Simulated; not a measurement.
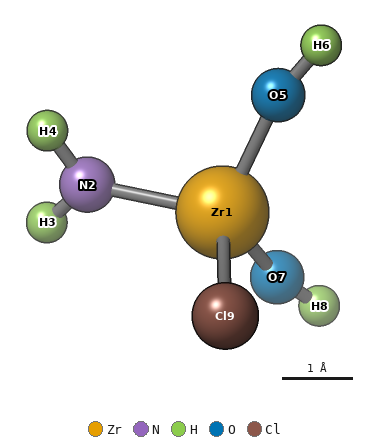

Fig. 1: The input geometry (ball-and-stick view, seen at a tilt; atoms are numbered from 1 in the order of the input). Sticks mark near contacts.

Molecular dynamics, with input and output: ZrNH$_{4}$ClO$_{2}$ (part 1 of 4)

- system: ZrNH$_{4}$ClO$_{2}$
- method: RKS revPBE-D4/def2-SVP

It belongs to a series of runs on one base structure; here: dynamics from the start. Figures and captions count atoms from 1; the log counts them from 0 in places.

### The input
```yaml
crystal:
  periodic: [false, false, false]
  atoms:
    - { symbol: Zr, position_ang: [-0.090793, -0.198419, 0.066447] }
    - { symbol: "N", position_ang: [-0.046107, -0.062177, 2.097291] }
    - { symbol: H, position_ang: [-0.775116, 0.352151, 2.689605] }
    - { symbol: H, position_ang: [0.703674, -0.408263, 2.707286] }
    - { symbol: O, position_ang: [1.744565, -0.251826, -0.528627] }
    - { symbol: H, position_ang: [2.55869, -0.216303, -1.048837] }
    - { symbol: O, position_ang: [-1.186798, 1.259101, -0.564473] }
    - { symbol: H, position_ang: [-1.634194, 1.931553, -1.09545] }
    - { symbol: Cl, position_ang: [-1.148222, -2.266718, -0.568743] }
basis:
  gaussian: { orbitals: def2-SVP }
hamiltonian:
  xc: revpbe
  dispersion: d4
md:
  timestep: 0.5
  n_steps: 100
  ensemble: nvt_langevin
  temperature: 300.0
  initial_velocities: maxwell_boltzmann
  seed: 727897
  friction: 0.01
  temperature_schedule:
    - { n_steps: 25, end_temperature: 300.0 }
    - { n_steps: 75, end_temperature: 10.0 }
```

Launched with:
```bash
dft run input.yaml --threads 2 --pin off --max-ram 3072MiB --backend cpu --events-out ev --progress --plain --runs-dir out
```

### Log
```
Engine: dft, aarch64-unknown-linux-gnu
Functional definition: revPBE
  parameter kappa = 1.245
  parameter beta = 0.06672455060314922
  exchange = pbe_x(kappa = kappa, mu = beta*pi^2/3)
  correlation = pbe_c(beta = beta)
1163 factors; their error is unknown
mean field evaluation 1: about -19428.3269 eV, gradient 1.0e2 eV
mean field evaluation 2: about -19234.0257 eV, gradient 2.9e2 eV
mean field evaluation 4: about -19446.2550 eV, gradient 2.7e1 eV
mean field evaluation 8: about -19448.0191 eV, gradient 2.4e-1 eV
mean field evaluation 16: about -19447.9814 eV, gradient 8.9e-4 eV
mean field -19447.98135684 eV, -714.7001325486 hartree, gradient 3.7e-5 eV, S^2 0.000000; 0 other end points of the search recorded, 0 dependent functions left out
the calculation of the forces begins
reference -19447.98146635 eV, -714.7001365732 hartree; 28, 28 occupied and 83, 83 virtual orbitals, 1163 factors
md step     0: t =     0.00 fs  T =   266.7 K (target 300.0 K)  F+E_penalty+E_count = -19448.46257637 eV  E_kin = 0.310224 eV  (30 SCF iters)
these checks for a lower state are left out or cut short: starts, cluster_reference, orbital_swaps, neighbouring_geometries, increment
1163 factors; their error is unknown
mean field -19447.97587652 eV, -714.6999311505 hartree, gradient 2.4e-5 eV, S^2 0.000000; 0 other end points of the search recorded, 0 dependent functions left out
the calculation of the forces begins
reference -19447.97598600 eV, -714.6999351740 hartree; 28, 28 occupied and 83, 83 virtual orbitals, 1163 factors
md step     1: t =     0.50 fs  T =   240.5 K (target 300.0 K)  F+E_penalty+E_count = -19448.45734361 eV  E_kin = 0.279754 eV  (32 SCF iters, 5 dispersion substeps)
[... from here on the SCF iterations and repeated set-up lines of each step are left out, up to the last step ...]
md step     2: t =     1.00 fs  T =   214.1 K (target 300.0 K)  F+E_penalty+E_count = -19448.44571199 eV  E_kin = 0.249093 eV  (32 SCF iters, 5 dispersion substeps)
md step     3: t =     1.50 fs  T =   213.7 K (target 300.0 K)  F+E_penalty+E_count = -19448.43382976 eV  E_kin = 0.248600 eV  (31 SCF iters, 5 dispersion substeps)
md step     4: t =     2.00 fs  T =   206.2 K (target 300.0 K)  F+E_penalty+E_count = -19448.42581824 eV  E_kin = 0.239870 eV  (30 SCF iters, 5 dispersion substeps)
md step     5: t =     2.50 fs  T =   210.3 K (target 300.0 K)  F+E_penalty+E_count = -19448.42420799 eV  E_kin = 0.244661 eV  (30 SCF iters, 5 dispersion substeps)
md step     6: t =     3.00 fs  T =   215.0 K (target 300.0 K)  F+E_penalty+E_count = -19448.43028087 eV  E_kin = 0.250124 eV  (31 SCF iters, 5 dispersion substeps)
md step     7: t =     3.50 fs  T =   220.9 K (target 300.0 K)  F+E_penalty+E_count = -19448.43990830 eV  E_kin = 0.256951 eV  (30 SCF iters, 5 dispersion substeps)
md step     8: t =     4.00 fs  T =   230.2 K (target 300.0 K)  F+E_penalty+E_count = -19448.44597701 eV  E_kin = 0.267858 eV  (31 SCF iters, 5 dispersion substeps)
md step     9: t =     4.50 fs  T =   228.2 K (target 300.0 K)  F+E_penalty+E_count = -19448.44464273 eV  E_kin = 0.265518 eV  (30 SCF iters, 5 dispersion substeps)
md step    10: t =     5.00 fs  T =   210.0 K (target 300.0 K)  F+E_penalty+E_count = -19448.43619079 eV  E_kin = 0.244315 eV  (31 SCF iters, 5 dispersion substeps)
md step    11: t =     5.50 fs  T =   203.8 K (target 300.0 K)  F+E_penalty+E_count = -19448.42364288 eV  E_kin = 0.237107 eV  (31 SCF iters, 5 dispersion substeps)
md step    12: t =     6.00 fs  T =   182.2 K (target 300.0 K)  F+E_penalty+E_count = -19448.41162412 eV  E_kin = 0.211922 eV  (31 SCF iters, 5 dispersion substeps)
md step    13: t =     6.50 fs  T =   165.6 K (target 300.0 K)  F+E_penalty+E_count = -19448.40326396 eV  E_kin = 0.192605 eV  (31 SCF iters, 5 dispersion substeps)
md step    14: t =     7.00 fs  T =   156.2 K (target 300.0 K)  F+E_penalty+E_count = -19448.39972444 eV  E_kin = 0.181676 eV  (31 SCF iters, 5 dispersion substeps)
md step    15: t =     7.50 fs  T =   170.4 K (target 300.0 K)  F+E_penalty+E_count = -19448.40075816 eV  E_kin = 0.198264 eV  (31 SCF iters, 5 dispersion substeps)
md step    16: t =     8.00 fs  T =   180.2 K (target 300.0 K)  F+E_penalty+E_count = -19448.40359625 eV  E_kin = 0.209625 eV  (30 SCF iters, 5 dispersion substeps)
md step    17: t =     8.50 fs  T =   184.7 K (target 300.0 K)  F+E_penalty+E_count = -19448.40515216 eV  E_kin = 0.214922 eV  (31 SCF iters, 5 dispersion substeps)
md step    18: t =     9.00 fs  T =   181.0 K (target 300.0 K)  F+E_penalty+E_count = -19448.40475602 eV  E_kin = 0.210615 eV  (31 SCF iters, 5 dispersion substeps)
md step    19: t =     9.50 fs  T =   179.3 K (target 300.0 K)  F+E_penalty+E_count = -19448.40240871 eV  E_kin = 0.208559 eV  (30 SCF iters, 5 dispersion substeps)
md step    20: t =    10.00 fs  T =   170.0 K (target 300.0 K)  F+E_penalty+E_count = -19448.39789265 eV  E_kin = 0.197737 eV  (31 SCF iters, 5 dispersion substeps)
md step    21: t =    10.50 fs  T =   175.3 K (target 300.0 K)  F+E_penalty+E_count = -19448.39080496 eV  E_kin = 0.203981 eV  (31 SCF iters, 5 dispersion substeps)
md step    22: t =    11.00 fs  T =   175.8 K (target 300.0 K)  F+E_penalty+E_count = -19448.38151516 eV  E_kin = 0.204480 eV  (31 SCF iters, 5 dispersion substeps)
md step    23: t =    11.50 fs  T =   155.6 K (target 300.0 K)  F+E_penalty+E_count = -19448.37024418 eV  E_kin = 0.181036 eV  (31 SCF iters, 5 dispersion substeps)
md step    24: t =    12.00 fs  T =   151.1 K (target 300.0 K)  F+E_penalty+E_count = -19448.35829402 eV  E_kin = 0.175758 eV  (31 SCF iters, 5 dispersion substeps)
md step    25: t =    12.50 fs  T =   136.7 K (target 300.0 K)  F+E_penalty+E_count = -19448.34826962 eV  E_kin = 0.159035 eV  (31 SCF iters, 5 dispersion substeps)
md step    26: t =    13.00 fs  T =   136.0 K (target 298.1 K)  F+E_penalty+E_count = -19448.34269790 eV  E_kin = 0.158254 eV  (31 SCF iters, 5 dispersion substeps)
md step    27: t =    13.50 fs  T =   136.8 K (target 294.2 K)  F+E_penalty+E_count = -19448.34296162 eV  E_kin = 0.159164 eV  (31 SCF iters, 5 dispersion substeps)
md step    28: t =    14.00 fs  T =   141.2 K (target 290.3 K)  F+E_penalty+E_count = -19448.34688682 eV  E_kin = 0.164274 eV  (32 SCF iters, 5 dispersion substeps)
md step    29: t =    14.50 fs  T =   156.7 K (target 286.5 K)  F+E_penalty+E_count = -19448.35144117 eV  E_kin = 0.182283 eV  (32 SCF iters, 5 dispersion substeps)
md step    30: t =    15.00 fs  T =   156.8 K (target 282.6 K)  F+E_penalty+E_count = -19448.35519757 eV  E_kin = 0.182363 eV  (31 SCF iters, 5 dispersion substeps)
md step    31: t =    15.50 fs  T =   154.3 K (target 278.7 K)  F+E_penalty+E_count = -19448.35525617 eV  E_kin = 0.179533 eV  (30 SCF iters, 5 dispersion substeps)
md step    32: t =    16.00 fs  T =   146.6 K (target 274.9 K)  F+E_penalty+E_count = -19448.35181134 eV  E_kin = 0.170554 eV  (31 SCF iters, 5 dispersion substeps)
md step    33: t =    16.50 fs  T =   145.8 K (target 271.0 K)  F+E_penalty+E_count = -19448.34528474 eV  E_kin = 0.169557 eV  (31 SCF iters, 5 dispersion substeps)
md step    34: t =    17.00 fs  T =   153.9 K (target 267.1 K)  F+E_penalty+E_count = -19448.33712893 eV  E_kin = 0.179058 eV  (31 SCF iters, 5 dispersion substeps)
md step    35: t =    17.50 fs  T =   142.4 K (target 263.3 K)  F+E_penalty+E_count = -19448.33123327 eV  E_kin = 0.165669 eV  (31 SCF iters, 5 dispersion substeps)
md step    36: t =    18.00 fs  T =   151.0 K (target 259.4 K)  F+E_penalty+E_count = -19448.33113702 eV  E_kin = 0.175679 eV  (31 SCF iters, 5 dispersion substeps)
md step    37: t =    18.50 fs  T =   156.8 K (target 255.5 K)  F+E_penalty+E_count = -19448.33559296 eV  E_kin = 0.182464 eV  (31 SCF iters, 5 dispersion substeps)
md step    38: t =    19.00 fs  T =   149.9 K (target 251.7 K)  F+E_penalty+E_count = -19448.33912916 eV  E_kin = 0.174357 eV  (31 SCF iters, 5 dispersion substeps)
md step    39: t =    19.50 fs  T =   166.3 K (target 247.8 K)  F+E_penalty+E_count = -19448.33841591 eV  E_kin = 0.193419 eV  (30 SCF iters, 5 dispersion substeps)
md step    40: t =    20.00 fs  T =   169.5 K (target 243.9 K)  F+E_penalty+E_count = -19448.33020283 eV  E_kin = 0.197143 eV  (30 SCF iters, 5 dispersion substeps)
md step    41: t =    20.50 fs  T =   160.2 K (target 240.1 K)  F+E_penalty+E_count = -19448.31660977 eV  E_kin = 0.186384 eV  (31 SCF iters, 5 dispersion substeps)
md step    42: t =    21.00 fs  T =   149.4 K (target 236.2 K)  F+E_penalty+E_count = -19448.30566708 eV  E_kin = 0.173821 eV  (31 SCF iters, 5 dispersion substeps)
md step    43: t =    21.50 fs  T =   147.0 K (target 232.3 K)  F+E_penalty+E_count = -19448.30152733 eV  E_kin = 0.170991 eV  (30 SCF iters, 5 dispersion substeps)
md step    44: t =    22.00 fs  T =   149.0 K (target 228.5 K)  F+E_penalty+E_count = -19448.30253450 eV  E_kin = 0.173302 eV  (31 SCF iters, 5 dispersion substeps)
md step    45: t =    22.50 fs  T =   155.4 K (target 224.6 K)  F+E_penalty+E_count = -19448.30591586 eV  E_kin = 0.180822 eV  (31 SCF iters, 5 dispersion substeps)
md step    46: t =    23.00 fs  T =   151.0 K (target 220.7 K)  F+E_penalty+E_count = -19448.31046345 eV  E_kin = 0.175617 eV  (31 SCF iters, 5 dispersion substeps)
md step    47: t =    23.50 fs  T =   155.7 K (target 216.9 K)  F+E_penalty+E_count = -19448.31484537 eV  E_kin = 0.181174 eV  (31 SCF iters, 5 dispersion substeps)
md step    48: t =    24.00 fs  T =   161.9 K (target 213.0 K)  F+E_penalty+E_count = -19448.31910711 eV  E_kin = 0.188307 eV  (31 SCF iters, 5 dispersion substeps)
md step    49: t =    24.50 fs  T =   157.8 K (target 209.1 K)  F+E_penalty+E_count = -19448.32147886 eV  E_kin = 0.183593 eV  (32 SCF iters, 5 dispersion substeps)
md step    50: t =    25.00 fs  T =   150.9 K (target 205.3 K)  F+E_penalty+E_count = -19448.31925407 eV  E_kin = 0.175599 eV  (32 SCF iters, 5 dispersion substeps)
md step    51: t =    25.50 fs  T =   149.2 K (target 201.4 K)  F+E_penalty+E_count = -19448.31378455 eV  E_kin = 0.173558 eV  (32 SCF iters, 5 dispersion substeps)
md step    52: t =    26.00 fs  T =   149.2 K (target 197.5 K)  F+E_penalty+E_count = -19448.30816373 eV  E_kin = 0.173559 eV  (32 SCF iters, 5 dispersion substeps)
md step    53: t =    26.50 fs  T =   142.2 K (target 193.7 K)  F+E_penalty+E_count = -19448.30456933 eV  E_kin = 0.165384 eV  (32 SCF iters, 5 dispersion substeps)
md step    54: t =    27.00 fs  T =   140.9 K (target 189.8 K)  F+E_penalty+E_count = -19448.30481739 eV  E_kin = 0.163971 eV  (32 SCF iters, 5 dispersion substeps)
md step    55: t =    27.50 fs  T =   155.0 K (target 185.9 K)  F+E_penalty+E_count = -19448.30760771 eV  E_kin = 0.180338 eV  (32 SCF iters, 5 dispersion substeps)
md step    56: t =    28.00 fs  T =   158.1 K (target 182.1 K)  F+E_penalty+E_count = -19448.30937111 eV  E_kin = 0.183952 eV  (32 SCF iters, 5 dispersion substeps)
md step    57: t =    28.50 fs  T =   150.2 K (target 178.2 K)  F+E_penalty+E_count = -19448.30771764 eV  E_kin = 0.174678 eV  (32 SCF iters, 5 dispersion substeps)
md step    58: t =    29.00 fs  T =   139.9 K (target 174.3 K)  F+E_penalty+E_count = -19448.30283341 eV  E_kin = 0.162771 eV  (32 SCF iters, 5 dispersion substeps)
md step    59: t =    29.50 fs  T =   136.1 K (target 170.5 K)  F+E_penalty+E_count = -19448.29619658 eV  E_kin = 0.158369 eV  (30 SCF iters, 5 dispersion substeps)
md step    60: t =    30.00 fs  T =   131.5 K (target 166.6 K)  F+E_penalty+E_count = -19448.29004319 eV  E_kin = 0.153017 eV  (32 SCF iters, 5 dispersion substeps)
md step    61: t =    30.50 fs  T =   126.4 K (target 162.7 K)  F+E_penalty+E_count = -19448.28685076 eV  E_kin = 0.147044 eV  (32 SCF iters, 5 dispersion substeps)
md step    62: t =    31.00 fs  T =   118.8 K (target 158.9 K)  F+E_penalty+E_count = -19448.28731284 eV  E_kin = 0.138245 eV  (32 SCF iters, 5 dispersion substeps)
md step    63: t =    31.50 fs  T =   130.8 K (target 155.0 K)  F+E_penalty+E_count = -19448.29243762 eV  E_kin = 0.152173 eV  (31 SCF iters, 5 dispersion substeps)
md step    64: t =    32.00 fs  T =   142.9 K (target 151.1 K)  F+E_penalty+E_count = -19448.29793469 eV  E_kin = 0.166277 eV  (31 SCF iters, 5 dispersion substeps)
md step    65: t =    32.50 fs  T =   140.6 K (target 147.3 K)  F+E_penalty+E_count = -19448.29780273 eV  E_kin = 0.163596 eV  (31 SCF iters, 5 dispersion substeps)
md step    66: t =    33.00 fs  T =   126.3 K (target 143.4 K)  F+E_penalty+E_count = -19448.29160291 eV  E_kin = 0.146971 eV  (32 SCF iters, 5 dispersion substeps)
md step    67: t =    33.50 fs  T =   120.7 K (target 139.5 K)  F+E_penalty+E_count = -19448.28262198 eV  E_kin = 0.140402 eV  (32 SCF iters, 5 dispersion substeps)
md step    68: t =    34.00 fs  T =   119.0 K (target 135.7 K)  F+E_penalty+E_count = -19448.27598675 eV  E_kin = 0.138459 eV  (32 SCF iters, 5 dispersion substeps)
md step    69: t =    34.50 fs  T =   114.9 K (target 131.8 K)  F+E_penalty+E_count = -19448.27543135 eV  E_kin = 0.133628 eV  (31 SCF iters, 5 dispersion substeps)
md step    70: t =    35.00 fs  T =   119.4 K (target 127.9 K)  F+E_penalty+E_count = -19448.28197906 eV  E_kin = 0.138940 eV  (32 SCF iters, 5 dispersion substeps)
md step    71: t =    35.50 fs  T =   124.5 K (target 124.1 K)  F+E_penalty+E_count = -19448.29201264 eV  E_kin = 0.144787 eV  (31 SCF iters, 5 dispersion substeps)
md step    72: t =    36.00 fs  T =   125.2 K (target 120.2 K)  F+E_penalty+E_count = -19448.30178350 eV  E_kin = 0.145678 eV  (32 SCF iters, 5 dispersion substeps)
md step    73: t =    36.50 fs  T =   137.4 K (target 116.3 K)  F+E_penalty+E_count = -19448.30798044 eV  E_kin = 0.159888 eV  (32 SCF iters, 5 dispersion substeps)
md step    74: t =    37.00 fs  T =   137.0 K (target 112.5 K)  F+E_penalty+E_count = -19448.30784734 eV  E_kin = 0.159399 eV  (32 SCF iters, 5 dispersion substeps)
md step    75: t =    37.50 fs  T =   124.3 K (target 108.6 K)  F+E_penalty+E_count = -19448.30299586 eV  E_kin = 0.144645 eV  (32 SCF iters, 5 dispersion substeps)
md step    76: t =    38.00 fs  T =   112.3 K (target 104.7 K)  F+E_penalty+E_count = -19448.29604976 eV  E_kin = 0.130665 eV  (32 SCF iters, 5 dispersion substeps)
md step    77: t =    38.50 fs  T =   110.5 K (target 100.9 K)  F+E_penalty+E_count = -19448.28989659 eV  E_kin = 0.128506 eV  (31 SCF iters, 5 dispersion substeps)
md step    78: t =    39.00 fs  T =   101.0 K (target 97.0 K)  F+E_penalty+E_count = -19448.28789162 eV  E_kin = 0.117504 eV  (30 SCF iters, 5 dispersion substeps)
md step    79: t =    39.50 fs  T =   103.9 K (target 93.1 K)  F+E_penalty+E_count = -19448.29340945 eV  E_kin = 0.120859 eV  (31 SCF iters, 5 dispersion substeps)
md step    80: t =    40.00 fs  T =   115.6 K (target 89.3 K)  F+E_penalty+E_count = -19448.30611460 eV  E_kin = 0.134454 eV  (32 SCF iters, 5 dispersion substeps)
md step    81: t =    40.50 fs  T =   128.2 K (target 85.4 K)  F+E_penalty+E_count = -19448.32087483 eV  E_kin = 0.149134 eV  (32 SCF iters, 5 dispersion substeps)
md step    82: t =    41.00 fs  T =   135.6 K (target 81.5 K)  F+E_penalty+E_count = -19448.33067088 eV  E_kin = 0.157717 eV  (32 SCF iters, 5 dispersion substeps)
md step    83: t =    41.50 fs  T =   135.1 K (target 77.7 K)  F+E_penalty+E_count = -19448.33023835 eV  E_kin = 0.157130 eV  (32 SCF iters, 5 dispersion substeps)
md step    84: t =    42.00 fs  T =   122.1 K (target 73.8 K)  F+E_penalty+E_count = -19448.31930037 eV  E_kin = 0.142053 eV  (32 SCF iters, 5 dispersion substeps)
md step    85: t =    42.50 fs  T =   110.6 K (target 69.9 K)  F+E_penalty+E_count = -19448.30394637 eV  E_kin = 0.128723 eV  (32 SCF iters, 5 dispersion substeps)
md step    86: t =    43.00 fs  T =   101.0 K (target 66.1 K)  F+E_penalty+E_count = -19448.29192637 eV  E_kin = 0.117507 eV  (33 SCF iters, 5 dispersion substeps)
md step    87: t =    43.50 fs  T =    92.8 K (target 62.2 K)  F+E_penalty+E_count = -19448.28982613 eV  E_kin = 0.107964 eV  (33 SCF iters, 5 dispersion substeps)
md step    88: t =    44.00 fs  T =    98.8 K (target 58.3 K)  F+E_penalty+E_count = -19448.29942925 eV  E_kin = 0.114960 eV  (33 SCF iters, 5 dispersion substeps)
md step    89: t =    44.50 fs  T =   109.9 K (target 54.5 K)  F+E_penalty+E_count = -19448.31494757 eV  E_kin = 0.127861 eV  (33 SCF iters, 5 dispersion substeps)
md step    90: t =    45.00 fs  T =   123.8 K (target 50.6 K)  F+E_penalty+E_count = -19448.32865148 eV  E_kin = 0.144070 eV  (32 SCF iters, 5 dispersion substeps)
md step    91: t =    45.50 fs  T =   130.9 K (target 46.7 K)  F+E_penalty+E_count = -19448.33341821 eV  E_kin = 0.152314 eV  (32 SCF iters, 5 dispersion substeps)
md step    92: t =    46.00 fs  T =   118.9 K (target 42.9 K)  F+E_penalty+E_count = -19448.32628871 eV  E_kin = 0.138304 eV  (31 SCF iters, 5 dispersion substeps)
md step    93: t =    46.50 fs  T =   106.8 K (target 39.0 K)  F+E_penalty+E_count = -19448.31107390 eV  E_kin = 0.124250 eV  (32 SCF iters, 5 dispersion substeps)
md step    94: t =    47.00 fs  T =    93.8 K (target 35.1 K)  F+E_penalty+E_count = -19448.29390874 eV  E_kin = 0.109072 eV  (32 SCF iters, 5 dispersion substeps)
md step    95: t =    47.50 fs  T =    78.1 K (target 31.3 K)  F+E_penalty+E_count = -19448.28103943 eV  E_kin = 0.090907 eV  (32 SCF iters, 5 dispersion substeps)
md step    96: t =    48.00 fs  T =    76.6 K (target 27.4 K)  F+E_penalty+E_count = -19448.27792293 eV  E_kin = 0.089145 eV  (31 SCF iters, 5 dispersion substeps)
md step    97: t =    48.50 fs  T =    84.3 K (target 23.5 K)  F+E_penalty+E_count = -19448.28606870 eV  E_kin = 0.098099 eV  (31 SCF iters, 3 dispersion substeps)
md step    98: t =    49.00 fs  T =    96.7 K (target 19.7 K)  F+E_penalty+E_count = -19448.30318831 eV  E_kin = 0.112476 eV  (32 SCF iters, 3 dispersion substeps)
md step    99: t =    49.50 fs  T =   111.4 K (target 15.8 K)  F+E_penalty+E_count = -19448.32248214 eV  E_kin = 0.129574 eV  (32 SCF iters, 3 dispersion substeps)
these checks for a lower state are left out or cut short: starts, cluster_reference, orbital_swaps, neighbouring_geometries, increment
1163 factors; their error is unknown
mean field -19447.84966403 eV, -714.6952929270 hartree, gradient 2.6e-5 eV, S^2 0.000000; 0 other end points of the search recorded, 0 dependent functions left out
the calculation of the forces begins
reference -19447.84977250 eV, -714.6952969132 hartree; 28, 28 occupied and 83, 83 virtual orbitals, 1163 factors
1163 factors; their error is unknown
mean field evaluation 832: about -19447.8532 eV, gradient 3.9e0 eV
mean field -19447.84966403 eV, -714.6952929270 hartree, gradient 2.6e-5 eV, S^2 0.000000; 1 other end points of the search recorded, 0 dependent functions left out
the calculation of the forces begins
reference -19447.84977250 eV, -714.6952969132 hartree; 28, 28 occupied and 83, 83 virtual orbitals, 1163 factors
md step   100: t =    50.00 fs  T =   117.8 K (target 11.9 K)  F+E_penalty+E_count = -19448.33550817 eV  E_kin = 0.137026 eV  (31 SCF iters, 3 dispersion substeps)
```

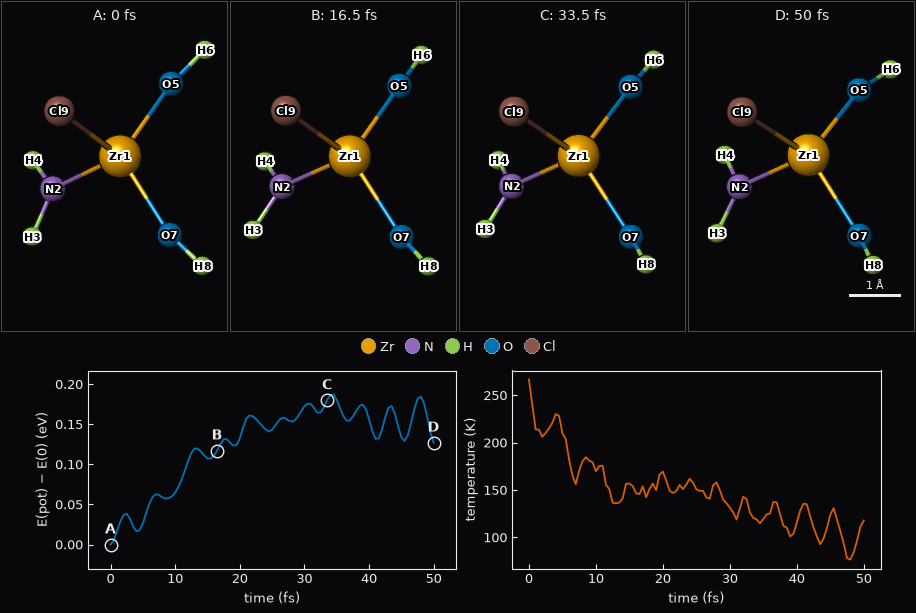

Fig. 2: Frames of the molecular dynamics (ball-and-stick, seen at a tilt) above the curves, on which the letters mark them. The trajectory kept here has 101 frames over 50 fs. The temperature starts at 267 K, ranges from 77 to 267 K and averages 122 K over the second half. The potential energy ends 0.127 eV above its first value. After an unweighted best fit of the last frame on the first, the root-mean-square displacement is 0.23 Å, and H6 has moved furthest (0.41 Å).

Cost: the revPBE-D4/def2-SVP dynamics run behind this (9 atoms in its input) needed 4.1 min (wall time) on 2 threads of Arm Neoverse V1, with a peak memory of 0.15 GiB. The host was shared, and the program was a development build.
